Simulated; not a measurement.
# Simulated STM of Pd(110) with every third atom of each close-packed row removed, part 2 of 3

Aim: Tersoff-Hamann images and vacuum spectra of Pd(110) with every third atom of each close-packed row removed.

Plane-wave DFT, PBE, built-in PAW (the session's first sound run).

So far, work function, upper face (eV): step 2 (relaxing the slab) 4.70.

### Step 3. Band densities for the images

This step: plane-wave DFT, PBE, built-in PAW; Tersoff-Hamann images.

In the Tersoff-Hamann model the current follows the density of the states between the Fermi level and the bias, at the tip's place. That density is a faint tail, so the mesh is dense, empty bands are added and converged tightly, and narrow windows give the spectrum.

The input, input.yaml:

```yaml
crystal:
  lattice:
    - [3.89, 0.0, 0.0]
    - [0.0, 8.2519361364, 0.0]
    - [0.0, 0.0, 22.5012907576]
  atoms:
    - { symbol: Pd, position: [0.0, 1.7e-09, 0.377756107] }
    - { symbol: Pd, position: [0.0, 0.3333333317, 0.377756107] }
    - { symbol: Pd, position: [0.0, 0.6666666667, 0.377756107] }
    - { symbol: Pd, position: [0.5, 0.1666666667, 0.4388780535] }
    - { symbol: Pd, position: [0.5, 0.5000000017, 0.4388780535] }
    - { symbol: Pd, position: [0.5, 0.8333333317, 0.4388780535] }
    - { symbol: Pd, position: [0.0, -0.0008730467, 0.500528415] }
    - { symbol: Pd, position: [0.0, 0.33420638, 0.500528415] }
    - { symbol: Pd, position: [0.0, 0.6666666667, 0.5051180856] }
    - { symbol: Pd, position: [0.5, 0.1666666667, 0.5651878778] }
    - { symbol: Pd, position: [0.5, 0.5043042635, 0.5665663828] }
    - { symbol: Pd, position: [0.5, 0.8290290698, 0.5665663828] }
    - { symbol: Pd, position: [0.0, -0.0029270375, 0.620811333] }
    - { symbol: Pd, position: [0.0, 0.3362603708, 0.620811333] }
kpoints:
  mp_grid: { grid: [16, 8, 1] }
hamiltonian:
  xc: pbe
scf:
  occupations: { method: fermi_dirac, width: 0.05 }
  convergence: { dr2_threshold: 1.0e-09 }
  n_extra_bands: 28
efield:
  axis: 3
  dipole_correction: true
  ramp_position: 0.97
  ramp_width: 0.06
output:
  band_densities:
    - { e_range: [-0.1, 0] }
    - { e_range: [-0.5, 0] }
    - { e_range: [-1.0, 0] }
    - { e_range: [0, 0.1] }
    - { e_range: [0, 0.5] }
    - { e_range: [0, 1.0] }
    - { e_range: [-2.0, -1.8] }
    - { e_range: [-1.8, -1.6] }
    - { e_range: [-1.6, -1.4] }
    - { e_range: [-1.4, -1.2] }
    - { e_range: [-1.2, -1.0] }
    - { e_range: [-1.0, -0.8] }
    - { e_range: [-0.8, -0.6] }
    - { e_range: [-0.6, -0.4] }
    - { e_range: [-0.4, -0.2] }
    - { e_range: [-0.2, 0.0] }
    - { e_range: [0.0, 0.2] }
    - { e_range: [0.2, 0.4] }
    - { e_range: [0.4, 0.6] }
    - { e_range: [0.6, 0.8] }
    - { e_range: [0.8, 1.0] }
    - { e_range: [1.0, 1.2] }
    - { e_range: [1.2, 1.4] }
    - { e_range: [1.4, 1.6] }
    - { e_range: [1.6, 1.8] }
    - { e_range: [1.8, 2.0] }
  band_residual_tolerance: 0.0001
  dos: { projected: true, e_range: [-5, 4] }
  write_potential: true
  write_density: true
  volumetric_format: npy
```

Command:

```
dft run input.yaml --threads 4 --pin off --max-ram 6144MiB --backend cpu --events-out ev --progress --plain --runs-dir out
```

Numbers of over 12 decimals in the logs are rounded to 6 here.

Output:

```text
[...]
Crystal: 14 atoms, lattice volume = 722.292 Å³
Basis set: ecut = 420 eV, 14173 PW (Γ)
Bands: 154, of which v1, the nominal top of the filled ones, is band 126 counted from 1 (125 counted from 0)
Symmetry: 4 space group operations
[...]
k-points: 45 of 128
[...]
SCF iter   1: F=—  HF=-97613.327699 eV  |F-HF|=—  |Δ(HF+E_count)|=         —  Δρ=7.14e-3  dr2=1.44e0  ethr=1.77e-3  p=-0.009 e·Å  D=-2.21e-3 V/Å  ΔV_dip=0.05 eV  dr2_dipole=1.60e-1  V_vac-E_F(+/−)=4.63/4.58 eV  ⟨swp⟩=7.8  Hψ=30313  notcnv=0  defer=252
[...]
SCF iter  15: F=-97613.284504 eV  HF=-97613.284504 eV  |F-HF|=1.02e-10  |Δ(HF+E_count)|=   1.14e-8  Δρ=2.12e-7  dr2=7.03e-10  ethr=1.00e-12  p=0.018 e·Å  D=4.47e-3 V/Å  ΔV_dip=-0.10 eV  dr2_dipole=8.92e-12  V_vac-E_F(+/−)=4.72/4.82 eV  ⟨swp⟩=21.4  Hψ=33783  notcnv=0
SCF 1 converged in 15 iterations: F = -97613.284504 eV  dr2 = 7.03e-10
[...]
SCF converged after 15 iterations
Free energy (F): -97613.284504 eV
[...]
Internal energy: -97613.019554 eV  (E = F + TS)
E sigma→0 (E₀):  -97613.152029 eV
Entropy (-TS):   -0.264951 eV (-18.925 meV/atom)
Fermi energy:    2.230368 eV
Dipole field:    D = 0.004469 V/Å  (p = 0.017840 e·Å, saw-weighted, corrected)
Work function:   Φ+ = 4.7203 eV   Φ− = 4.8209 eV
[...]
--- Band table (eV; the first three rows and the last of 45) ---
  k-point 0: bands = [... 122 lower, 2.0600, 2.0810, 2.1413, 2.2238, 2.3134, 2.3704, 2.3940, 2.4635, ... 24 higher]
  k-point 1: bands = [... 122 lower, 2.0626, 2.0831, 2.1266, 2.2821, 2.3679, 2.3798, 2.5163, 2.5547, ... 24 higher]
  k-point 2: bands = [... 122 lower, 2.0691, 2.1198, 2.1286, 2.2495, 2.3209, 2.3356, 2.5364, 2.5460, ... 24 higher]
  k-point 44: bands = [... 122 lower, 2.2878, 2.2888, 2.3189, 2.3450, 2.5298, 2.6586, 2.6876, 2.7411, ... 24 higher]
--- Band densities, each state counted as filled ---
  window                                       electrons  max residual (eV)  cut levels
  e_range: [-0.1, 0]                            3.625000             3.9e-6           0
  e_range: [-0.5, 0]                           19.703125             3.9e-6           0
  e_range: [-1, 0]                             36.765625             3.9e-6           0
  e_range: [0, 0.1]                             2.968750             1.2e-5           0
  e_range: [0, 0.5]                             7.062500             4.8e-5           0
  e_range: [0, 1]                               9.312500             4.8e-5           0
  e_range: [-2, -1.8]                           6.718750             2.2e-6           0
  e_range: [-1.8, -1.6]                         6.015625             1.7e-6           0
  e_range: [-1.6, -1.4]                         5.828125             1.9e-6           0
  e_range: [-1.4, -1.2]                         5.484375             1.9e-6           0
  e_range: [-1.2, -1]                           6.625000             1.8e-6           0
  e_range: [-1, -0.8]                           6.765625             1.9e-6           0
  e_range: [-0.8, -0.6]                         6.984375             2.1e-6           0
  e_range: [-0.6, -0.4]                         8.125000             2.2e-6           0
  e_range: [-0.4, -0.2]                         7.593750             2.2e-6           0
  e_range: [-0.2, 0]                            7.296875             3.9e-6           0
  e_range: [0, 0.2]                             4.984375             2.7e-5           0
  e_range: [0.2, 0.4]                           1.734375             4.8e-5           0
  e_range: [0.4, 0.6]                           0.703125             3.3e-5           0
  e_range: [0.6, 0.8]                           0.921875             3.1e-5           0
  e_range: [0.8, 1]                             0.968750             3.5e-5           0
  e_range: [1, 1.2]                             0.734375             3.5e-5           0
  e_range: [1.2, 1.4]                           0.812500             3.0e-5           0
  e_range: [1.4, 1.6]                           0.765625             3.0e-5           0
  e_range: [1.6, 1.8]                           0.656250             2.5e-5           0
  e_range: [1.8, 2]                             1.000000             3.0e-5           0
```

Elapsed: 5.1 min, on 4 threads of Arm Neoverse V1, shared host; peak memory 5.7 GiB; 20 min of CPU time.

Reading the cycles: dr2 is the Hartree energy of the density residual (eV), the measure of convergence; HF is the Harris–Foulkes estimate of the energy, which meets the free energy F at convergence.

Numbers from this step:

| Property | Result |
| --- | --- |
| energy at zero smearing | -97613.1520 eV |
| work function, upper face | 4.720 eV |
| work function, lower face | 4.821 eV |
| dipole along the normal | 0.01784 e·Å |
| decay constant at -0.1 V | 1.285 Å⁻¹ |
| decay constant at -0.5 V | 1.275 Å⁻¹ |
| decay constant at -1 V | 1.269 Å⁻¹ |
| decay constant at +0.1 V | 1.272 Å⁻¹ |
| decay constant at +0.5 V | 1.157 Å⁻¹ |
| decay constant at +1 V | 1.044 Å⁻¹ |
| step between the vacuum levels | -0.1006 eV |

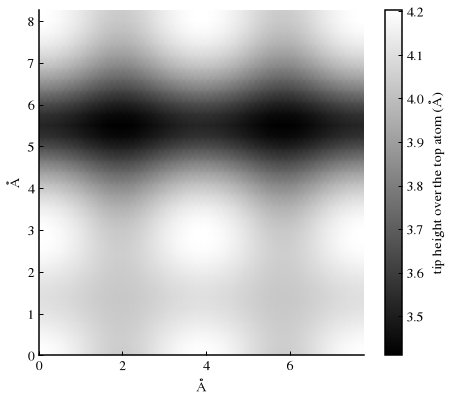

Tip height over the top atom over a1 and a2. Constant current at the density 7.712e-07 e/Å^3, sample bias +0.1 V. The cell is repeated, with its origin at the lower left corner.

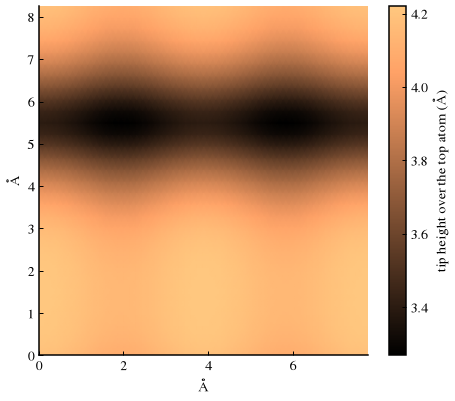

Tip height over the top atom over a1 and a2. Constant current at the density 5.064e-06 e/Å^3, sample bias +0.5 V. The cell is repeated, with its origin at the lower left corner.

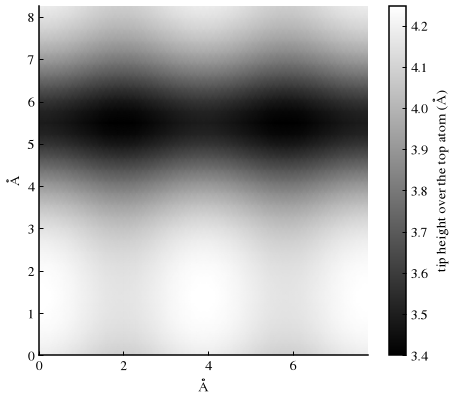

Tip height over the top atom over a1 and a2. Constant current at the density 4.017e-05 e/Å^3, sample bias +1 V. The cell is repeated, with its origin at the lower left corner.

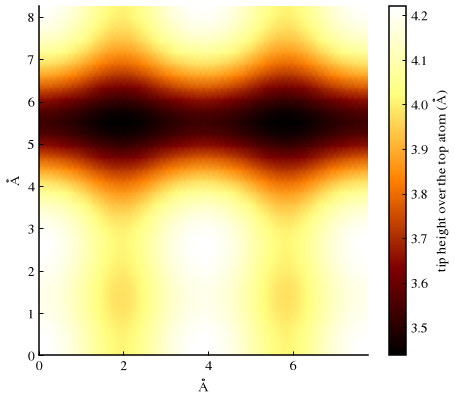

Tip height over the top atom over a1 and a2. Constant current at the density 6.124e-06 e/Å^3, sample bias -0.5 V. The cell is repeated, with its origin at the lower left corner.

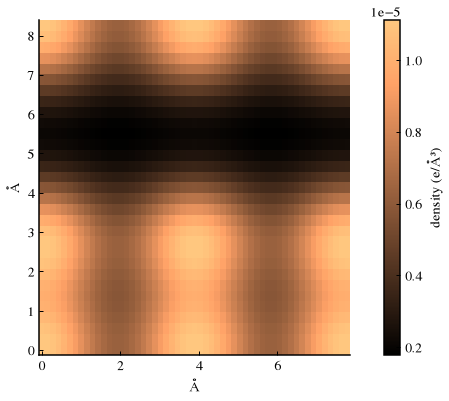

Density over a1 and a2. Constant height 4 Å over the top atom, sample bias -0.5 V. The cell is repeated, with its origin at the lower left corner.

Local density of states 4 A over the top atom against energy, zero at the Fermi level; values in e/(Å³ eV):

| energy (eV) | mean over the cell | over Pd (atom 13) |
| --- | --- | --- |
| -1.90 | 2.4e-6 | 3.7e-6 |
| -1.70 | 3.0e-6 | 3.9e-6 |
| -1.50 | 3.4e-6 | 5.7e-6 |
| -1.30 | 4.3e-6 | 6.7e-6 |
| -1.10 | 6.9e-6 | 1.0e-5 |
| -0.90 | 1.0e-5 | 1.6e-5 |
| -0.70 | 1.7e-5 | 2.6e-5 |
| -0.50 | 1.5e-5 | 2.3e-5 |
| -0.30 | 1.0e-5 | 1.7e-5 |
| -0.10 | 1.2e-5 | 2.5e-5 |
| -0.05 | 1.3e-5 | 2.9e-5 |
| 0.05 | 7.7e-6 | 1.3e-5 |
| 0.10 | 8.6e-6 | 1.5e-5 |
| 0.30 | 7.9e-6 | 1.2e-5 |
| 0.50 | 3.9e-5 | 5.8e-5 |
| 0.70 | 8.3e-5 | 1.2e-4 |
| 0.90 | 6.2e-5 | 9.5e-5 |
| 1.10 | 4.6e-5 | 6.3e-5 |
| 1.30 | 3.7e-5 | 5.2e-5 |
| 1.50 | 4.7e-5 | 6.7e-5 |
| 1.70 | 3.6e-5 | 4.5e-5 |
| 1.90 | 4.8e-5 | 7.3e-5 |

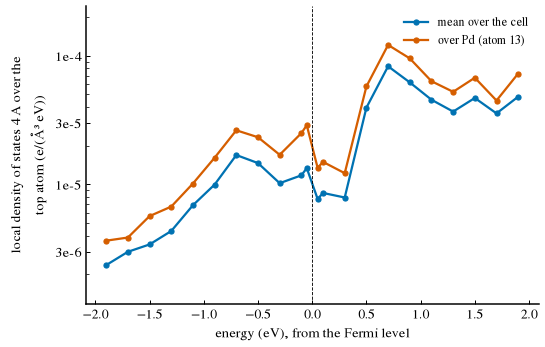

Local density of states 4 A over the top atom, plotted against energy.

States from 0 to 0.5 eV. The planar mean of the window's density by height over the top atom:

| height over the top atom (Å) | planar mean of the window's density (e/Å³) |
| --- | --- |
| 1.50 | 0.00144 |
| 1.75 | 8.4e-4 |
| 2.00 | 4.8e-4 |
| 2.25 | 2.8e-4 |
| 2.50 | 1.6e-4 |
| 2.75 | 8.9e-5 |
| 3.00 | 5.1e-5 |
| 3.25 | 2.9e-5 |
| 3.50 | 1.6e-5 |
| 3.75 | 9.0e-6 |
| 4.00 | 5.1e-6 |
| 4.25 | 2.8e-6 |
| 4.50 | 1.6e-6 |
| 4.75 | 8.9e-7 |
| 5.00 | 5.0e-7 |
| 5.25 | 2.8e-7 |
| 5.50 | 1.6e-7 |
| 5.75 | 8.9e-8 |
| 6.00 | 5.1e-8 |
| 6.25 | 2.9e-8 |
| 6.50 | 1.6e-8 |
| 6.75 | 9.5e-9 |
| 7.00 | 5.6e-9 |

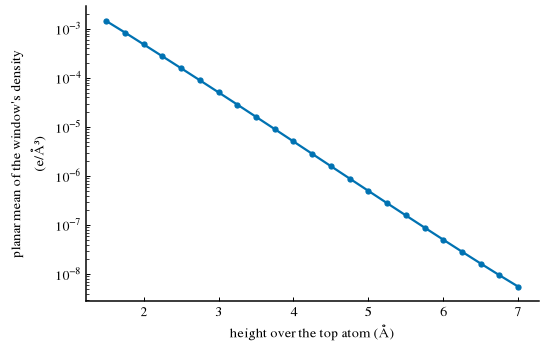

Planar mean of the window's density against height over the top atom.

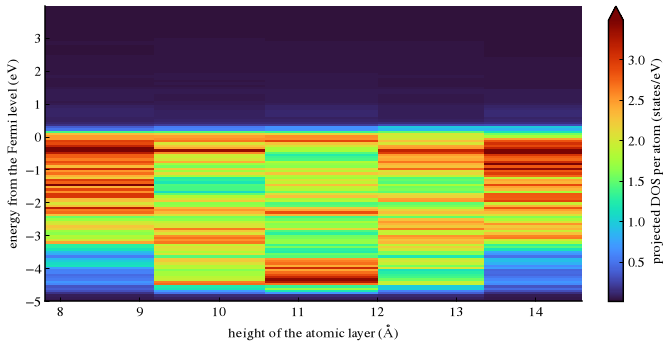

Projected DOS per atom over height of the atomic layer and energy from the Fermi level. Layers: Pd3 Pd3 Pd3 Pd3 Pd2 from below.

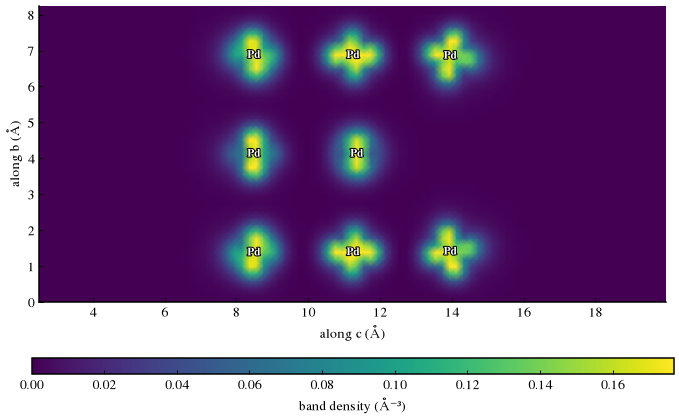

Band density in the cb plane at fractional x = 0.000, with atoms of Pd within 0.2 Å of it. The map starts off the cell's origin, so that atoms lie inside it. The far vacuum is left out of the map.

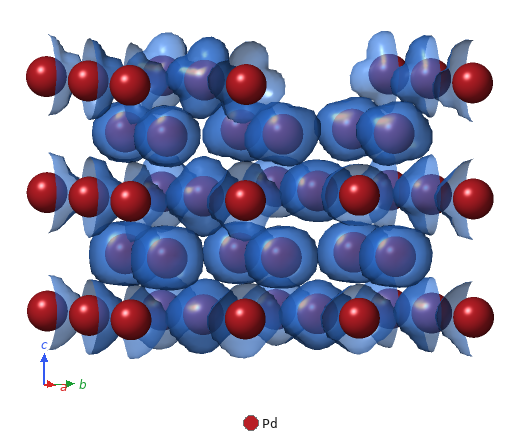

Surface of band density = 0.031 Å⁻³, which holds about 70 % of the integral of its size. 2×1×1 cells are drawn.

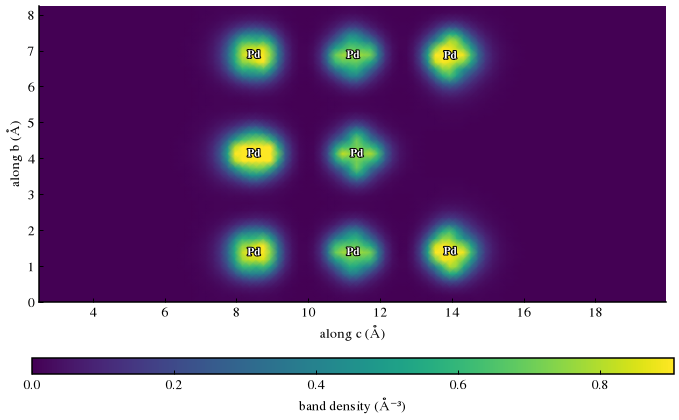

Band density in the cb plane at fractional x = 0.000, with atoms of Pd within 0.2 Å of it. The map starts off the cell's origin, so that atoms lie inside it. The far vacuum is left out of the map.

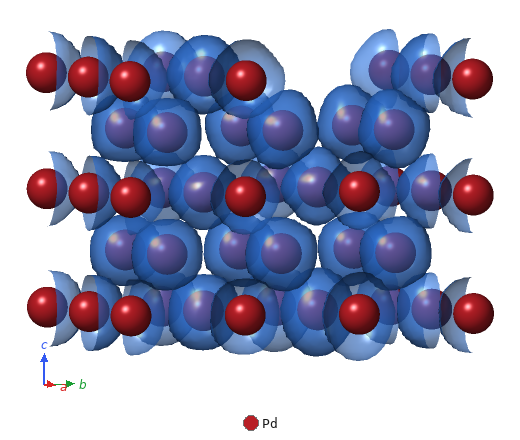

Surface of band density = 0.15 Å⁻³, which holds about 70 % of the integral of its size. 2×1×1 cells are drawn.

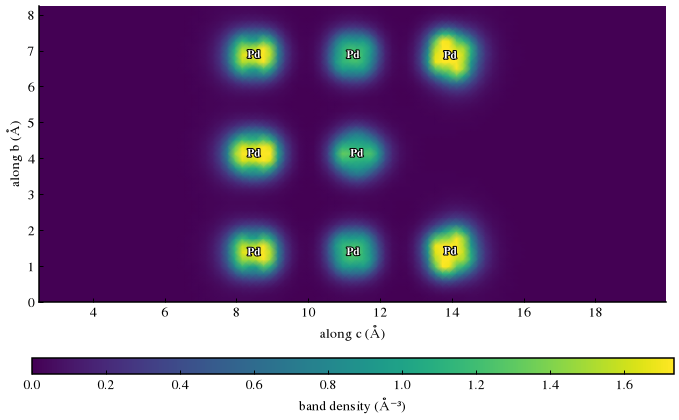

Band density in the cb plane at fractional x = 0.000, with atoms of Pd within 0.2 Å of it. The map starts off the cell's origin, so that atoms lie inside it. The far vacuum is left out of the map.

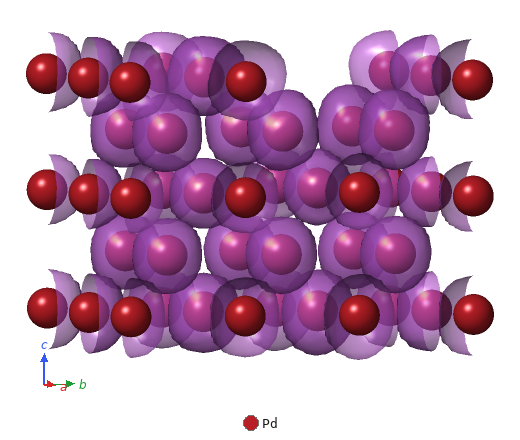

Surface of band density = 0.26 Å⁻³, which holds about 70 % of the integral of its size. 2×1×1 cells are drawn.

By hand: a state at energy E under a flat barrier decays with κ = 0.512 √(barrier in eV) Å⁻¹. For the window at +0.1 V the mean barrier is 4.72 − (+0.05) = 4.67 eV, so κ = 1.11 Å⁻¹ for states at the zone centre; the fit gives 1.27 Å⁻¹. It is larger, as for states with momentum along the surface, which decay faster.

Over the biases and setpoints the corrugation runs from 0.70 to 1.3 Å.

### Step 4. A changed input

A run with a changed input: it repeats the earlier run that gave the images with kpoints.mp_grid.grid from [16, 8, 1] to [4, 2, 1]; its output block differs too.

input.yaml, the sections that differ from step 3:

```yaml
kpoints:
  mp_grid: { grid: [4, 2, 1] }
output:
  band_densities: [{ e_range: [-0.5, 0] }, { e_range: [0, 0.5] }]
  write_potential: true
  write_density: true
  volumetric_format: npy
# crystal, hamiltonian, scf, efield: as in step 3
```

Output:

```text
[...]
Crystal: 14 atoms, lattice volume = 722.292 Å³
Basis set: ecut = 420 eV, 14173 PW (Γ)
Bands: 154, of which v1, the nominal top of the filled ones, is band 126 counted from 1 (125 counted from 0)
Symmetry: 4 space group operations
[...]
k-points: 6 of 8
[...]
SCF iter   1: F=—  HF=-97613.296964 eV  |F-HF|=—  |Δ(HF+E_count)|=         —  Δρ=7.57e-3  dr2=1.35e0  ethr=1.77e-3  p=-0.009 e·Å  D=-2.21e-3 V/Å  ΔV_dip=0.05 eV  dr2_dipole=9.33e-2  V_vac-E_F(+/−)=4.63/4.58 eV  ⟨swp⟩=7.7  Hψ=4036  notcnv=0  defer=35
[...]
SCF iter  16: F=-97613.240935 eV  HF=-97613.240935 eV  |F-HF|=4.37e-11  |Δ(HF+E_count)|=   1.64e-9  Δρ=1.35e-7  dr2=2.90e-10  ethr=1.00e-12  p=0.018 e·Å  D=4.43e-3 V/Å  ΔV_dip=-0.10 eV  dr2_dipole=8.95e-12  V_vac-E_F(+/−)=4.75/4.85 eV  ⟨swp⟩=15.2  Hψ=3679  notcnv=0
SCF 1 converged in 16 iterations: F = -97613.240935 eV  dr2 = 2.90e-10
[...]
SCF converged after 16 iterations
Free energy (F): -97613.240935 eV
[...]
Internal energy: -97612.972904 eV  (E = F + TS)
E sigma→0 (E₀):  -97613.106919 eV
Entropy (-TS):   -0.268032 eV (-19.145 meV/atom)
Fermi energy:    2.208682 eV
Dipole field:    D = 0.004432 V/Å  (p = 0.017690 e·Å, saw-weighted, corrected)
Work function:   Φ+ = 4.7472 eV   Φ− = 4.8469 eV
[...]
--- Band table (eV; the first three rows and the last of 6) ---
  k-point 0: bands = [... 122 lower, 2.0368, 2.0599, 2.1234, 2.2096, 2.2767, 2.3367, 2.3668, 2.4454, ... 24 higher]
  k-point 1: bands = [... 122 lower, 2.0428, 2.0944, 2.1357, 2.2388, 2.2511, 2.2727, 2.5400, 2.5524, ... 24 higher]
  k-point 2: bands = [... 122 lower, 1.9825, 2.0230, 2.0979, 2.1172, 2.1340, 2.1674, 2.2442, 2.3337, ... 24 higher]
  k-point 5: bands = [... 122 lower, 2.2584, 2.2629, 2.3025, 2.3237, 2.5084, 2.6399, 2.6671, 2.7193, ... 24 higher]
--- Band densities, each state counted as filled ---
  window                                       electrons  max residual (eV)  cut levels
  e_range: [-0.5, 0]                           19.750000             2.2e-6           0
  e_range: [0, 0.5]                             7.500000             8.1e-6           0
```

It took 30 s on 4 threads; peak memory 2 GiB.

| quantity | this run | earlier run | difference |
| --- | --- | --- | --- |
| work function, upper face (eV) | 4.747 | 4.720 | 0.027 |
| work function, lower face (eV) | 4.847 | 4.821 | 0.026 |
| dipole along the normal (e·Å) | 0.01769 | 0.01784 | -1.5e-4 |
| decay constant at -0.5 V (Å⁻¹) | 1.258 | 1.275 | -0.017 |
| decay constant at +0.5 V (Å⁻¹) | 1.285 | 1.157 | 0.13 |

What moves beyond 0.01 in its unit (for the dipole 0.5 % and 5e-5 e·Å): decay constant at +0.5 V (+0.129 Å⁻¹), work function, upper face (+0.0269 eV), work function, lower face (+0.026 eV), decay constant at -0.5 V (-0.0174 Å⁻¹) and dipole along the normal (-0.00015 e·Å).

The change shows in the results, which are not taken further.

[end of part 2 of 3]

[Logs are printed without paths, hosts, clocks, repeated set-up lines and the standing remarks that a program may print on its own settings, such as how far it seeks lower states.]

[Hosts, paths, dates, database ids (printed as entryN), source tags and the programs' standing remarks are cut or masked in the printed files.]
